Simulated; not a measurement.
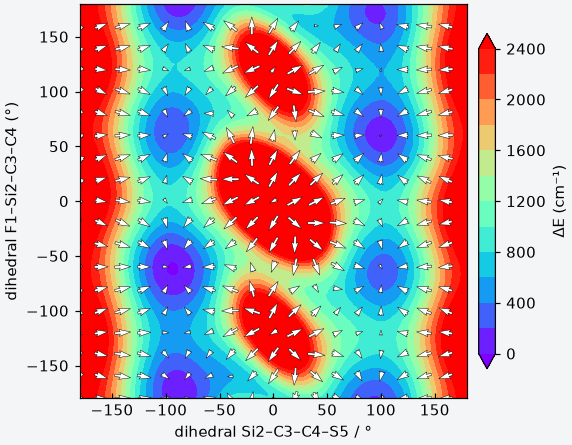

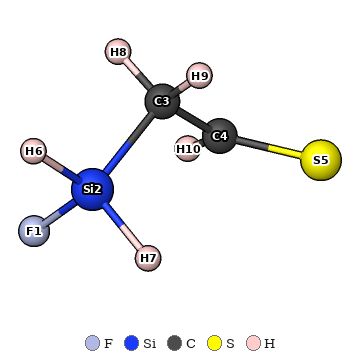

Energy landscape of C2H5FSSi, SMILES F[SiH2]CC=S. First axis: dihedral Si2–C3–C4–S5. Second axis: dihedral F1–Si2–C3–C4. Nothing is relaxed (all other coordinates rigid). The grid has 18 × 18 points. Points are written as (first, second). Energies are in cm⁻¹, from the lowest grid point. These are results of an electronic-structure code, RKS PBE-D4/def2-SVP, not measurements.

In the figure: filled contours, arrows along the force (downhill), their lengths compressed, one colour for all values above the top of the scale. Between grid points the surface is interpolated. The second picture is the structure at the lowest point.

Question: Describe this landscape.

Answer: The lowest grid point is at (−100°, −60°). There are further wells near (100°, 60°) (81 cm⁻¹ above the lowest at that grid point); (−80°, −180°) (93 cm⁻¹ above the lowest at that grid point); (100°, −180°) (188 cm⁻¹ above the lowest at that grid point). The highest grid point, (0°, 0°), lies 8709 cm⁻¹ above the lowest. On the interpolated surface the easiest way out of the lowest well to the well at about (−90°, −175°) passes a barrier of about 540 cm⁻¹, counted from the interpolated bottom of the well. Round the minimum the two coordinates are nearly uncoupled.

Grid values (cm⁻¹):

| dihedral F1–Si2–C3–C4 ↓, dihedral Si2–C3–C4–S5 → | −180 | −140 | −100 | −60 | −20 | 20 | 60 | 100 | 140 |
| --- | --- | --- | --- | --- | --- | --- | --- | --- | --- |
| 140 | 2874 | 1879 | 719 | 1019 | 3046 | 1737 | 747 | 437 | 1434 |
| 100 | 2758 | 1775 | 623 | 861 | 2023 | 3154 | 1015 | 492 | 1353 |
| 60 | 2449 | 1397 | 254 | 929 | 1821 | 1594 | 751 | 81 | 963 |
| 20 | 2739 | 1875 | 745 | 1659 | 6498 | 3821 | 1353 | 623 | 1432 |
| −20 | 2786 | 1681 | 576 | 1149 | 3606 | 6667 | 1912 | 803 | 1627 |
| −60 | 2468 | 1218 | 0 | 518 | 1474 | 1851 | 1126 | 293 | 1131 |
| −100 | 2763 | 1603 | 417 | 803 | 2960 | 2079 | 996 | 658 | 1513 |
| −140 | 2921 | 1736 | 413 | 594 | 1611 | 3119 | 1210 | 792 | 1662 |
| −180 | 2552 | 1498 | 146 | 416 | 912 | 976 | 617 | 188 | 1233 |

The table holds every second grid line.

The whole map (324 points run) took 20 min on 1 thread of Arm Neoverse V1, with other jobs on the host.
